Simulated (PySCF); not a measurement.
C$_{2}$H$_{7}$BF$_{2}$Si: geometry relaxation

- system: C$_{2}$H$_{7}$BF$_{2}$Si
- method: PBE0-D3(BJ)/def2-SVP geometry optimisation, gas phase (PySCF 2.14.0)

It belongs to a series of runs on one base structure; here: terminal Si group replaced by H.

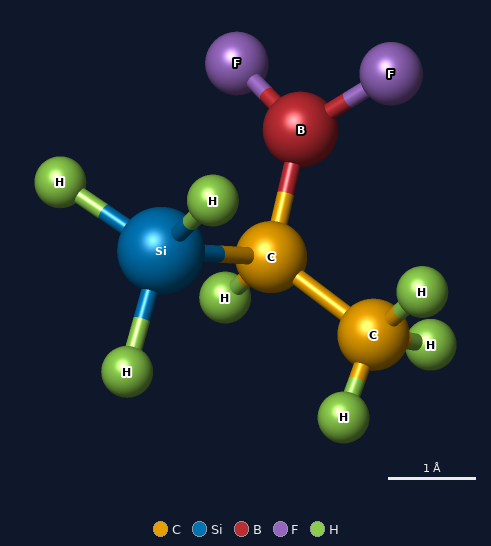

*The starting structure (ball-and-stick view, seen at a tilt).*

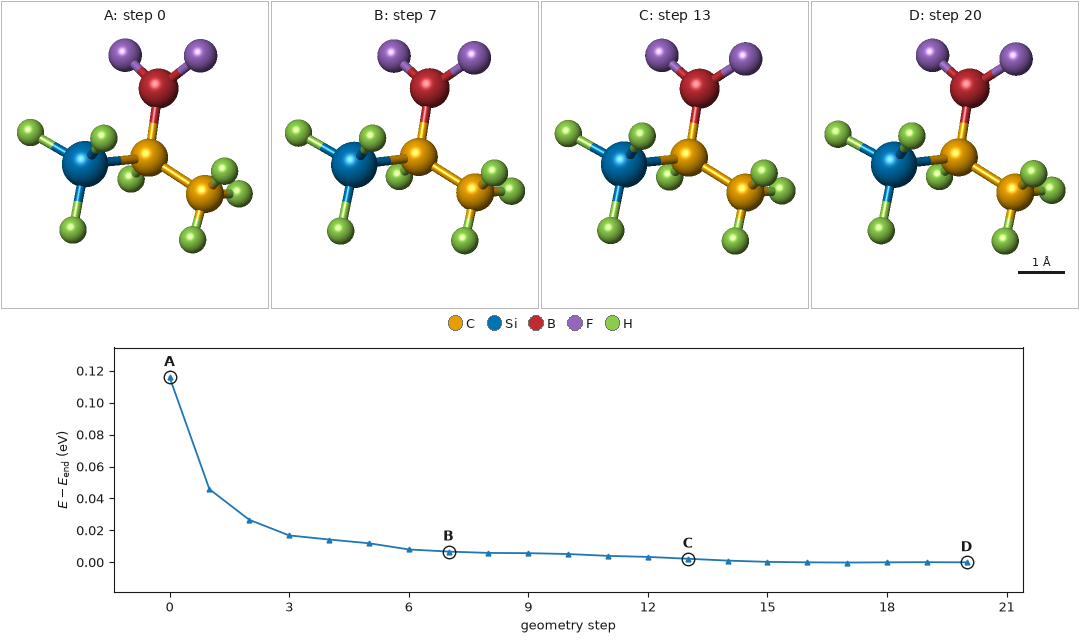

*Frames of the relaxation (ball-and-stick view, seen at a tilt) above the curves, on which the letters mark them (steps are counted from 0).*

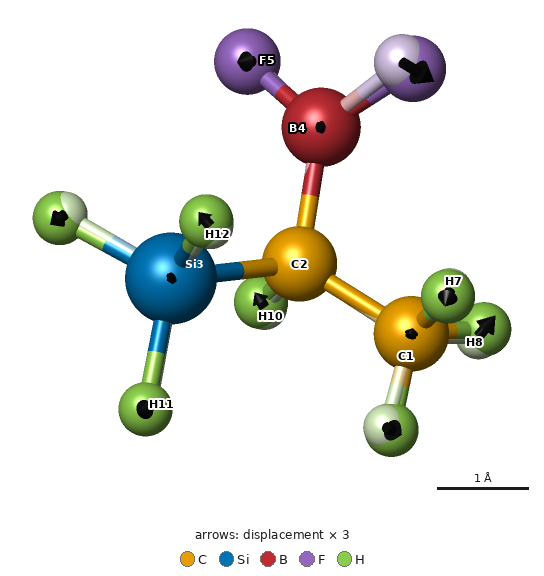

*Start (faint) and end (solid) with the displacements as black arrows, magnified 3 times (ball-and-stick view, seen at a tilt). The two geometries are laid on each other by the best rigid fit.*

F6 moves most after the best rigid fit: 0.17 Å. Largest moves by element: F 0.17 Å, H 0.10 Å, C 0.04 Å, B 0.03 Å, Si 0.03 Å. Distances before and after: C1–H9 1.066 → 1.101 Å, Si3–H12 1.463 → 1.495 Å, Si3–H13 1.472 → 1.493 Å, C1–C2 1.547 → 1.532 Å. Among the angles that change: H7–C1–H9 111.5° → 107.5°, F5–B4–F6 112.2° → 116.0°, B4–C2–H10 111.0° → 107.4°. The energy falls by 0.116 eV in 20 geometry steps. The largest force component goes from 1.7 to 0.0094 eV/Å. (Atoms are counted from 1 in the order of the input.)

These pictures come from the run below.

## Input
```
{"job": {"xc": "PBE0", "basis": "def2-SVP", "d3": "d3bj", "grid": 1, "shake": 0.01, "kind": "geom"}, "charge": 0, "multiplicity": 1}
C     -0.584760    -1.392050    -0.301640
C     -0.434750     0.030770     0.286480
Si     1.417550     0.376800     0.622300
B     -0.903100     1.195550    -0.618250
F     -1.281850     2.374030    -0.146200
F     -0.976800     1.138620    -1.938600
H     -0.165060    -1.415730    -1.302770
H     -1.645850    -1.613110    -0.390090
H     -0.122960    -2.113820     0.332710
H     -0.926020     0.074610     1.273130
H      1.871240    -0.689640     1.542060
H      2.190550     0.317580    -0.618940
H      1.567620     1.699500     1.249480
```

The first line tells a small driver script what to run in PySCF; the rest is the geometry in Å.

Command:
```bash
OMP_NUM_THREADS=1 python <driver script> task.json out
```

## The program's output
```
step   0  E = -593.82336041  max force = 0.033542
step   1  E = -593.82593992  max force = 0.011178
step   2  E = -593.82664473  max force = 0.008054
step   3  E = -593.82700410  max force = 0.003069
step   4  E = -593.82709841  max force = 0.001944
step   5  E = -593.82718430  max force = 0.002061
step   6  E = -593.82732677  max force = 0.003531
step   7  E = -593.82737627  max force = 0.001511
step   8  E = -593.82740705  max force = 0.001498
step   9  E = -593.82741229  max force = 0.003366
step  10  E = -593.82743240  max force = 0.002875
step  11  E = -593.82747515  max force = 0.000731
step  12  E = -593.82749860  max force = 0.001492
step  13  E = -593.82754115  max force = 0.002106
step  14  E = -593.82758359  max force = 0.000671
step  15  E = -593.82761327  max force = 0.000345
step  16  E = -593.82762372  max force = 0.001082
step  17  E = -593.82762894  max force = 0.000698
step  18  E = -593.82762362  max force = 0.000252
step  19  E = -593.82762039  max force = 0.000332
step  20  E = -593.82762379  max force = 0.000182
optimisation converged
```

## Trajectory as extended XYZ (Å, eV, eV/Å), 8 of the 21 frames kept, from step=0 to step=20
```
13
Properties=species:S:1:pos:R:3:forces:R:3 step=0 energy=-16158.75669
C    -0.5848   -1.3921   -0.3016   -0.5426   1.7248  -0.2440
C    -0.4348    0.0308    0.2865    0.3671  -0.3187  -0.2424
Si    1.4176    0.3768    0.6223   -0.6965  -0.2274   0.3979
B    -0.9031    1.1955   -0.6182   -0.6146   0.3095  -0.1043
F    -1.2818    2.3740   -0.1462    0.1242   0.0654   0.4186
F    -0.9768    1.1386   -1.9386    0.2341  -0.4773  -0.1978
H    -0.1651   -1.4157   -1.3028    0.2813  -0.2655  -0.4062
H    -1.6459   -1.6131   -0.3901   -0.4020  -0.3283  -0.0571
H    -0.1230   -2.1138    0.3327    0.5421  -0.9522   0.5676
H    -0.9260    0.0746    1.2731    0.0621   0.2765   0.0127
H     1.8712   -0.6896    1.5421    0.2202  -0.1589   0.1843
H     2.1905    0.3176   -0.6189    0.2855  -0.0133  -0.5035
H     1.5676    1.6995    1.2495    0.1392   0.3654   0.1741
13
Properties=species:S:1:pos:R:3:forces:R:3 step=3 energy=-16158.85584
C    -0.8669   -1.2780   -0.3546    0.0014   0.0134  -0.0195
C    -0.5330    0.1224    0.1724    0.0971  -0.0234  -0.0481
Si    1.2628    0.2052    0.8030   -0.0022  -0.0068   0.0073
B    -0.6826    1.2672   -0.8668   -0.1578  -0.0639   0.0322
F    -0.8722    2.5223   -0.4914    0.0316   0.0623  -0.0328
F    -0.6046    1.0498   -2.1716    0.0380   0.0366   0.0455
H    -0.4052   -1.4537   -1.3378    0.0158  -0.0013   0.0070
H    -1.9530   -1.4101   -0.4770   -0.0072   0.0124  -0.0321
H    -0.5179   -2.0752    0.3196   -0.0164  -0.0094   0.0316
H    -1.1353    0.3829    1.0608    0.0100  -0.0037   0.0064
H     1.4899   -0.9033    1.7799   -0.0070   0.0002   0.0038
H     2.2130    0.0395   -0.3397    0.0005  -0.0118   0.0020
H     1.5294    1.5173    1.4643   -0.0038  -0.0046  -0.0032
13
Properties=species:S:1:pos:R:3:forces:R:3 step=6 energy=-16158.86462
C    -0.8820   -1.2248   -0.4673   -0.0063  -0.0024   0.0039
C    -0.5079    0.1226    0.1589   -0.1278  -0.0010   0.0474
Si    1.2636    0.0986    0.8421   -0.0038  -0.0206   0.0037
B    -0.6593    1.3449   -0.7839    0.0453   0.1816   0.0415
F    -0.8348    2.5742   -0.3135    0.0183  -0.1051  -0.0413
F    -0.5845    1.2353   -2.1004   -0.0095  -0.0371  -0.0321
H    -0.2672   -1.4364   -1.3553    0.0072  -0.0183   0.0030
H    -1.9343   -1.2415   -0.7927    0.0129   0.0002   0.0053
H    -0.7454   -2.0561    0.2430    0.0069   0.0060  -0.0408
H    -1.1215    0.3331    1.0551    0.0186  -0.0168  -0.0058
H     1.3777   -1.0226    1.8240    0.0183   0.0026   0.0098
H     2.2401   -0.1327   -0.2659    0.0034   0.0078  -0.0008
H     1.5797    1.3918    1.5169    0.0166   0.0031   0.0062
13
Properties=species:S:1:pos:R:3:forces:R:3 step=9 energy=-16158.86694
C    -0.9090   -1.1961   -0.5004    0.0198   0.0000  -0.0014
C    -0.5317    0.1296    0.1702    0.0616  -0.0075  -0.0161
Si    1.2369    0.0568    0.8702    0.0164   0.0304   0.0061
B    -0.6036    1.3682   -0.7667   -0.0135  -0.1731  -0.0422
F    -0.7032    2.6011   -0.3023    0.0195   0.0901   0.0240
F    -0.5313    1.2418   -2.0838    0.0042   0.0368   0.0215
H    -0.2597   -1.4054   -1.3646   -0.0152   0.0213  -0.0075
H    -1.9454   -1.1842   -0.8708   -0.0155   0.0064  -0.0008
H    -0.8164   -2.0487    0.1894   -0.0098  -0.0018   0.0297
H    -1.1533    0.3314    1.0610   -0.0274   0.0228  -0.0115
H     1.3473   -1.0763    1.8388   -0.0207  -0.0097  -0.0080
H     2.2100   -0.1656   -0.2435   -0.0047  -0.0067   0.0041
H     1.5838    1.3338    1.5635   -0.0146  -0.0090   0.0021
13
Properties=species:S:1:pos:R:3:forces:R:3 step=11 energy=-16158.86866
C    -0.9277   -1.1854   -0.5063   -0.0172  -0.0141   0.0087
C    -0.5319    0.1333    0.1636    0.0308  -0.0148  -0.0091
Si    1.2270    0.0404    0.8840   -0.0097  -0.0076   0.0246
B    -0.5638    1.3673   -0.7760    0.0023   0.0376  -0.0121
F    -0.6198    2.6044   -0.3081    0.0038  -0.0056  -0.0118
F    -0.4880    1.2479   -2.0926   -0.0047  -0.0129  -0.0022
H    -0.2784   -1.4049   -1.3676   -0.0035  -0.0043  -0.0015
H    -1.9620   -1.1523   -0.8831    0.0026  -0.0021   0.0056
H    -0.8575   -2.0368    0.1885   -0.0010   0.0018  -0.0068
H    -1.1636    0.3515    1.0436   -0.0041   0.0293  -0.0070
H     1.3050   -1.1000    1.8471   -0.0001  -0.0031  -0.0008
H     2.2102   -0.1901   -0.2187    0.0031  -0.0016   0.0046
H     1.5747    1.3111    1.5867   -0.0023  -0.0026   0.0077
13
Properties=species:S:1:pos:R:3:forces:R:3 step=14 energy=-16158.87161
C    -0.9581   -1.1623   -0.5084   -0.0108   0.0081   0.0065
C    -0.5226    0.1546    0.1408    0.0056   0.0050  -0.0079
Si    1.2027    0.0088    0.9304   -0.0163  -0.0110  -0.0056
B    -0.4873    1.3672   -0.8275    0.0057   0.0345   0.0157
F    -0.4976    2.6149   -0.3845   -0.0046  -0.0273  -0.0101
F    -0.4062    1.2182   -2.1402    0.0104  -0.0090  -0.0104
H    -0.3051   -1.4238   -1.3549    0.0038  -0.0058   0.0028
H    -1.9842   -1.0963   -0.9027    0.0002  -0.0007  -0.0006
H    -0.9331   -2.0015    0.2037    0.0039  -0.0006  -0.0018
H    -1.1730    0.4267    0.9924    0.0004   0.0015  -0.0033
H     1.2053   -1.1330    1.8948   -0.0024   0.0014   0.0049
H     2.2241   -0.2563   -0.1294    0.0024   0.0027   0.0058
H     1.5594    1.2691    1.6466    0.0015   0.0011   0.0040
13
Properties=species:S:1:pos:R:3:forces:R:3 step=17 energy=-16158.87284
C    -0.9875   -1.1218   -0.5436    0.0131  -0.0016  -0.0062
C    -0.5156    0.1800    0.1109   -0.0196   0.0117   0.0070
Si    1.1500   -0.0470    1.0001    0.0121   0.0020  -0.0091
B    -0.3772    1.3792   -0.8654   -0.0032  -0.0359  -0.0030
F    -0.3594    2.6296   -0.4345   -0.0020   0.0211   0.0062
F    -0.2429    1.2115   -2.1715    0.0104   0.0055   0.0086
H    -0.2974   -1.4418   -1.3393    0.0003   0.0050  -0.0035
H    -1.9796   -1.0043   -1.0064   -0.0013   0.0000  -0.0021
H    -1.0584   -1.9454    0.1833   -0.0001  -0.0009   0.0018
H    -1.1965    0.4985    0.9220    0.0004  -0.0074  -0.0010
H     1.0412   -1.1829    1.9654   -0.0051   0.0008   0.0009
H     2.2203   -0.3659    0.0052   -0.0025  -0.0008   0.0011
H     1.5271    1.1969    1.7349   -0.0025   0.0006  -0.0008
13
Properties=species:S:1:pos:R:3:forces:R:3 step=20 energy=-16158.87270
C    -0.9774   -1.1249   -0.5534   -0.0009   0.0002  -0.0014
C    -0.5228    0.1750    0.1167    0.0047  -0.0010   0.0014
Si    1.1497   -0.0442    0.9963   -0.0038  -0.0008   0.0032
B    -0.3899    1.3830   -0.8480    0.0001   0.0094  -0.0005
F    -0.3879    2.6316   -0.4092   -0.0006  -0.0090  -0.0022
F    -0.2388    1.2256   -2.1535   -0.0022  -0.0007   0.0001
H    -0.2814   -1.4272   -1.3509    0.0003   0.0017  -0.0010
H    -1.9696   -1.0137   -1.0181    0.0004  -0.0007   0.0007
H    -1.0414   -1.9571    0.1643    0.0028  -0.0006  -0.0024
H    -1.2059    0.4759    0.9322   -0.0010   0.0001   0.0000
H     1.0515   -1.1833    1.9591    0.0004   0.0007   0.0007
H     2.2145   -0.3541   -0.0069    0.0005  -0.0002   0.0008
H     1.5236    1.1998    1.7324   -0.0005   0.0009   0.0005
```

## Summary

```tsv
quantity	value
outcome	converged
total energy	−593.827624 hartree
dipole moment	1.69 D
point group	C1
hardware	1 CPU thread, shared host
wall time	1.9 min
peak memory	0.49 GiB
```

Hardware: one thread of Arm Neoverse V1. The machine was shared with other jobs.
